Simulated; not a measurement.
**Y2MgGe2: one candidate structure**

Where does Y2MgGe2 go from the start given, CaH2O2 type (P-3m1, No. 164)?

Computed with an electronic-structure code (DFT PBE, scalar-relativistic, plane waves, PAW, unless a step's input says otherwise).

### 1 The starting structure

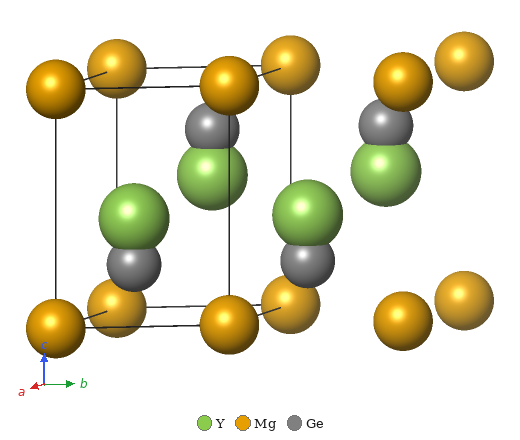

Start, viewed slightly off an axis; yttrium green, magnesium amber, germanium grey. 1×2×1 cells are drawn. Atoms on the faces are drawn again on the opposite ones.

Coordinates:

```
Y Mg Ge
1.0
     4.56852    0.00000    0.00000
    -2.28426    3.95645    0.00000
     0.00000    0.00000    6.25132
Y Mg Ge
2 1 2
Direct
  0.33333 0.66667 0.57440
  0.66667 0.33333 0.42560
  0.00000 0.00000 0.00000
  0.33333 0.66667 0.76630
  0.66667 0.33333 0.23370
```

### 2 Probe: one point at the start

input.yaml

```yaml
crystal:
  lattice:
    - [4.5685188767, 0.0, 0.0]
    - [-2.2842594384, 3.956453405, 0.0]
    - [0.0, 0.0, 6.251318791]
  atoms:
    - { symbol: "Y", position: [0.3333333333, 0.6666666667, 0.5744] }
    - { symbol: "Y", position: [0.6666666667, 0.3333333333, 0.4256] }
    - { symbol: Mg, position: [0.0, 0.0, 0.0] }
    - { symbol: Ge, position: [0.3333333333, 0.6666666667, 0.7663] }
    - { symbol: Ge, position: [0.6666666667, 0.3333333333, 0.2337] }
basis:
  ecutwfc: 420
kpoints:
  mp_grid: { grid: [6, 6, 4] }
hamiltonian:
  xc: pbe
scf:
  occupations: { method: gaussian, width: 0.1 }
  lower_state_search: "off"
output:
  forces: true
  stress: true
  eigenvalues: true
```

Command:

```bash
> dft run input.yaml --threads 1 --pin off --max-ram 2560MiB --backend cpu --events-out ev --progress --plain --runs-dir out
```

Log, shortened:

```text
[...]
SCF converged after 12 iterations
Free energy (F): -18072.968519 eV
[...]
E sigma→0 (E₀):  -18072.952962 eV
Entropy (-TS):   -0.031114 eV (-6.223 meV/atom)
Fermi energy:    9.897591 eV
[...]
--- Forces (eV/Å), atoms counted from 1 ---
  atom   1  Y      0.00000000     0.00000000  -251.87968775
  atom   2  Y     -0.00000000    -0.00000000   251.87968775
  atom   3  Mg     0.00000000     0.00000000     0.00000000
  atom   4  Ge    -0.00000000    -0.00000000   253.54346572
  atom   5  Ge     0.00000000     0.00000000  -253.54346572
[...]
--- Stress (GPa, compression-positive) ---
       -0.721350       0.000000      -0.000000
        0.000000      -0.721350       0.000000
       -0.000000       0.000000     857.097857
  P = ⅓ Tr σ = 285.2184 GPa (2852.184 kbar)
--- Band table (eV; the first three rows and the last of 24) ---
[...]
```

Wall time 21 s (1 thread of Arm Neoverse V1, shared host); peak memory 0.4 GiB.

From the probe: pressure 285.2 GPa, largest force 253.54 eV/Å, gap on this mesh none (metal). Stress or forces are large, so a loose relaxation on a coarse mesh comes first.

(Continued in part 2 of 3.)
